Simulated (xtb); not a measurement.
# Geometry relaxation of C$_{4}$H$_{12}$Si (part 1 of 2)

- system: C$_{4}$H$_{12}$Si, SMILES C[Si](C)(C)C
- method: GFN-FF (xtb 6.7.1 later snapshot)

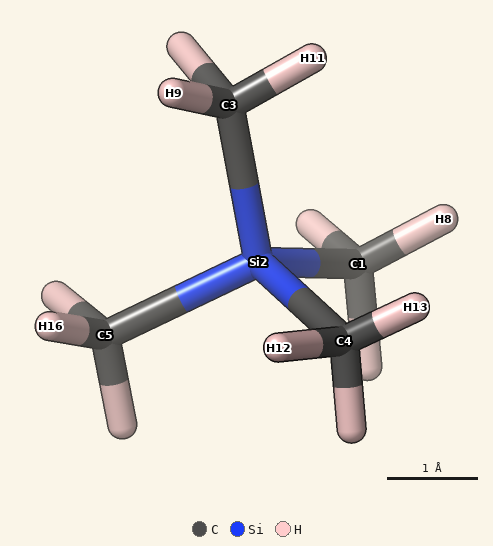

**Figure 1.** The structure as given in the input (stick view, seen at a tilt; atoms are numbered from 1 in the order of the input).

## Input file (mol.xyz)
```
17

C     -0.36565000     0.88604000    -1.71636000
Si    -0.03232000     0.03452000    -0.05278000
C      1.61917000     0.55279000     0.73893000
C      0.17252000    -1.85484000    -0.38771000
C     -1.40202000     0.34712000     1.25664000
H     -0.45658000     1.81398000    -1.48606000
H     -1.39772000     0.45270000    -2.06467000
H      0.48261000     0.65587000    -2.39465000
H      1.85872000     0.22312000     1.65260000
H      1.58534000     1.78866000     0.89439000
H      2.40055000     0.46254000     0.02519000
H      0.29221000    -2.42963000     0.68316000
H      0.85842000    -2.11148000    -0.93160000
H     -0.72110000    -2.22737000    -0.68009000
H     -2.33200000     0.04725000     0.80310000
H     -1.16088000    -0.04221000     2.17388000
H     -1.63296000     1.50987000     1.37685000
```

## File .CHRG
```
0
```

## File .UHF
```
0
```

Machine: 1 thread of Arm Neoverse N1, 16 GiB of memory available, shared host.

Launched with:
```bash
xtb mol.xyz --gfnff -o loose | tee run.log
```

## Output
```
* xtb version 6.7.1
   ID    Z sym.   atoms
    1    6 C      1, 3-5
    2   14 Si     2
    3    1 H      6-17

           -------------------------------------------------
          |                Calculation Setup                |
           -------------------------------------------------

          program call               : xtb mol.xyz --gfnff -o loose
          coordinate file            : mol.xyz
          omp threads                :                     1

          charge from .CHRG file: 0

          ==================== Thresholds ====================
          CN  :   150.00000
          rep :   500.00000
          disp:  2500.00000
          HB1 :   250.00000
          HB2 :   450.00000

          Pauling EN used:
          Z : 1  EN :  2.20
          Z : 6  EN :  2.55
          Z :14  EN :  1.90
          electric field strengths (au): 0.000

           -------------------------------------------------
          |           Force Field Initialization            |
           -------------------------------------------------

          distances ...
          ----------------------------------------
          generating topology and atomic info file ...
          pair mat ...
          computing topology distances matrix with Floyd-Warshall algo ...
          making topology EEQ charges ...
          #fragments for EEQ constrain: 1
          ----------------------------------------
          generating topology and atomic info file ...
          pair mat ...
          computing topology distances matrix with Floyd-Warshall algo ...
          making topology EEQ charges ...
          #fragments for EEQ constrain: 1
          rings ...
          # BATM   180
          # H in HB   0

  atom   neighbors  erfCN metchar sp-hybrid imet pi  qest     coordinates
    1  C       4    3.47   0.00         3    0    0  -0.073   -0.690978    1.674373   -3.243450
    2  Si      4    3.46   0.03         3    0    0   0.074   -0.061076    0.065233   -0.099740
    3  C       4    3.43   0.00         3    0    0  -0.073    3.059788    1.044622    1.396375
    4  C       4    3.45   0.00         3    0    0  -0.073    0.326016   -3.505140   -0.732666
    5  C       4    3.46   0.00         3    0    0  -0.073   -2.649434    0.655962    2.374705
    6  H       1    0.98   0.00         0    0    0   0.018   -0.862811    3.427925   -2.808246
    7  H       1    0.95   0.02         0    0    0   0.018   -2.641308    0.855479   -3.901661
    8  H       1    0.97   0.01         0    0    0   0.018    0.912001    1.239415   -4.525233
    9  H       1    0.98   0.00         0    0    0   0.018    3.512472    0.421636    3.122961
   10  H       1    0.89   0.04         0    0    0   0.018    2.995858    3.380078    1.690152
   11  H       1    0.98   0.00         0    0    0   0.018    4.536382    0.874074    0.047602
   12  H       1    0.92   0.03         0    0    0   0.018    0.552197   -4.591335    1.290985
   13  H       1    0.98   0.00         0    0    0   0.018    1.622179   -3.990119   -1.760469
   14  H       1    0.98   0.00         0    0    0   0.018   -1.362682   -4.209119   -1.285184
   15  H       1    0.97   0.00         0    0    0   0.018   -4.406841    0.089290    1.517639
   16  H       1    0.98   0.00         0    0    0   0.018   -2.193745   -0.079765    4.108038
   17  H       1    0.94   0.02         0    0    0   0.018   -3.085847    2.853241    2.601869

          #atoms :   17
          #bonds :   16
          #angl  :   30
          #tors  :   36
          #nmol  :   1
          #optfrag :   1
           -------------------------------------------------
          |                   G F N - F F                   |
          |          A general generic force-field          |
          |                  Version 1.0.3                  |
           -------------------------------------------------
          Number of HB bonds (bound hydrogen)     0
          Number of HB bonds (unbound hydrogen)   0
          Number of XB bonds                      0

 E+G (total)                   0 d,  0 h,  0 min,  0.000 sec
 distance/D3 list               ...        0 min,  0.000 sec (  0.991%)
 non bonded repulsion           ...        0 min,  0.000 sec ( 10.618%)
 dCN                            ...        0 min,  0.000 sec (  7.103%)
 EEQ energy and q               ...        0 min,  0.000 sec ( 13.599%)
 D3                             ...        0 min,  0.000 sec ( 12.224%)
 EEQ gradient                   ...        0 min,  0.000 sec (  3.035%)
 bonds                          ...        0 min,  0.000 sec (  7.264%)
 bend and torsion               ...        0 min,  0.000 sec ( 17.799%)
 bonded ATM                     ...        0 min,  0.000 sec ( 10.035%)
 HB/XB (incl list setup)        ...        0 min,  0.000 sec ( 11.241%)

         :::::::::::::::::::::::::::::::::::::::::::::::::::::
         ::                     SUMMARY                     ::
         :::::::::::::::::::::::::::::::::::::::::::::::::::::
         :: total energy              -2.218885964955 Eh    ::
         :: gradient norm              0.397736690670 Eh/a0 ::
         ::.................................................::
         :: bond energy               -2.357766732174 Eh    ::
         :: angle energy               0.016646611574 Eh    ::
         :: torsion energy             0.000071262862 Eh    ::
         :: repulsion energy           0.137989639733 Eh    ::
         :: electrostat energy        -0.006358909356 Eh    ::
         :: dispersion energy         -0.009243748031 Eh    ::
         :: HB energy                  0.000000000000 Eh    ::
         :: XB energy                  0.000000000000 Eh    ::
         :: bonded atm energy         -0.000224089562 Eh    ::
         :: external energy            0.000000000000 Eh    ::
         :: add. restraining           0.000000000000 Eh    ::
         :: total charge               0.000000000000 e     ::
         :::::::::::::::::::::::::::::::::::::::::::::::::::::

      -----------------------------------------------------------
     |                   =====================                   |
     |                        A N C O P T                        |
     |                   =====================                   |
     |               Approximate Normal Coordinate               |
     |                Rational Function Optimizer                |
      -----------------------------------------------------------

          ...................................................
          :                      SETUP                      :
          :.................................................:
          :   optimization level             loose          :
          :   max. optcycles                   200          :
          :   ANC micro-cycles                  20          :
          :   degrees of freedom                45          :
          :.................................................:
          :   RF solver                   davidson          :
          :   write xtbopt.log                true          :
          :   linear?                        false          :
          :   energy convergence         0.5000000E-04 Eh   :
          :   grad. convergence          0.4000000E-02 Eh/α :
          :   maximum RF displ.          1.0000000          :
          :   Hlow (freq-cutoff)         0.1000000E-01      :
          :   Hmax (freq-cutoff)         5.0000000          :
          :   S6 in model hess.         20.0000000          :
          ...................................................

generating ANC from exact Hessian ...
Using GFN-FF Lindh-Hessian
 Shifting diagonal of input Hessian by    9.7048971303040198E-003
 Lowest  eigenvalues of input Hessian
    0.000000    0.000000    0.000000    0.000000    0.000000    0.000000
    0.010000    0.010482    0.010631    0.011003    0.014474    0.014617
    0.016752    0.017158    0.017695    0.050078    0.056269    0.064009
 Highest eigenvalues
    1.407816    1.541651    1.611239    1.709639    1.726793    2.017078

........................................................................
.............................. CYCLE    1 ..............................
........................................................................
     iter. time                 ...        0 min,  0.000 sec
 * total energy  :    -2.2188860 Eh     change        0.0000000E+00 Eh
   gradient norm :     0.3977367 Eh/α   predicted     0.0000000E+00 (   0.00%)
   displ. norm   :     0.3185060 α      lambda       -0.1091285E+00
   maximum displ.:     0.1393233 α      in ANC's #34, #45, #33, ...

........................................................................
.............................. CYCLE    2 ..............................
........................................................................
     iter. time                 ...        0 min,  0.000 sec
 * total energy  :    -2.2912865 Eh     change       -0.7240054E-01 Eh
   gradient norm :     0.1404834 Eh/α   predicted    -0.6009957E-01 ( -16.99%)
   displ. norm   :     0.2304798 α      lambda       -0.2417607E-01
   maximum displ.:     0.0817122 α      in ANC's #10, #34, #23, ...

........................................................................
.............................. CYCLE    3 ..............................
........................................................................
     iter. time                 ...        0 min,  0.000 sec
 * total energy  :    -2.3055791 Eh     change       -0.1429264E-01 Eh
   gradient norm :     0.0338107 Eh/α   predicted    -0.1273016E-01 ( -10.93%)
   displ. norm   :     0.1573638 α      lambda       -0.3051363E-02
   maximum displ.:     0.0622703 α      in ANC's #22, #10, #11, ...

........................................................................
.............................. CYCLE    4 ..............................
........................................................................
     iter. time                 ...        0 min,  0.000 sec
 * total energy  :    -2.3075859 Eh     change       -0.2006712E-02 Eh
   gradient norm :     0.0130977 Eh/α   predicted    -0.1563462E-02 ( -22.09%)
   displ. norm   :     0.1227996 α      lambda       -0.8046362E-03
   maximum displ.:     0.0509562 α      in ANC's #5, #11, #7, ...

........................................................................
.............................. CYCLE    5 ..............................
........................................................................
     iter. time                 ...        0 min,  0.000 sec
 * total energy  :    -2.3080826 Eh     change       -0.4967724E-03 Eh
   gradient norm :     0.0090968 Eh/α   predicted    -0.4083841E-03 ( -17.79%)
   displ. norm   :     0.0630116 α      lambda       -0.1971966E-03
   maximum displ.:     0.0332345 α      in ANC's #5, #7, #1, ...

........................................................................
.............................. CYCLE    6 ..............................
........................................................................
     iter. time                 ...        0 min,  0.000 sec
 * total energy  :    -2.3082246 Eh     change       -0.1419689E-03 Eh
   gradient norm :     0.0063542 Eh/α   predicted    -0.9898807E-04 ( -30.27%)
   displ. norm   :     0.0543143 α      lambda       -0.1335334E-03
   maximum displ.:     0.0229038 α      in ANC's #5, #16, #17, ...

........................................................................
.............................. CYCLE    7 ..............................
........................................................................
     iter. time                 ...        0 min,  0.000 sec
 * total energy  :    -2.3083088 Eh     change       -0.8422725E-04 Eh
   gradient norm :     0.0026304 Eh/α   predicted    -0.6696522E-04 ( -20.49%)
   displ. norm   :     0.0286125 α      lambda       -0.3577193E-04
   maximum displ.:     0.0134290 α      in ANC's #16, #8, #4, ...

........................................................................
.............................. CYCLE    8 ..............................
........................................................................
     iter. time                 ...        0 min,  0.000 sec
 * total energy  :    -2.3083339 Eh     change       -0.2512072E-04 Eh
   gradient norm :     0.0013585 Eh/α   predicted    -0.1789900E-04 ( -28.75%)
   displ. norm   :     0.0540814 α      lambda       -0.2097964E-04
   maximum displ.:     0.0244138 α      in ANC's #5, #8, #7, ...

   *** GEOMETRY OPTIMIZATION CONVERGED AFTER 8 ITERATIONS ***

------------------------------------------------------------------------
 total energy gain   :        -0.0894480 Eh      -56.1295 kcal/mol
 total RMSD          :         0.1772033 a0        0.0938 Å
 total power (kW/mol):       -29.3557048 (step)********** (real)
```

The xtb run behind this (17 atoms in its input) took 0.02 s (wall time) on one thread of Arm Neoverse N1. The machine was shared, so the time is rough.
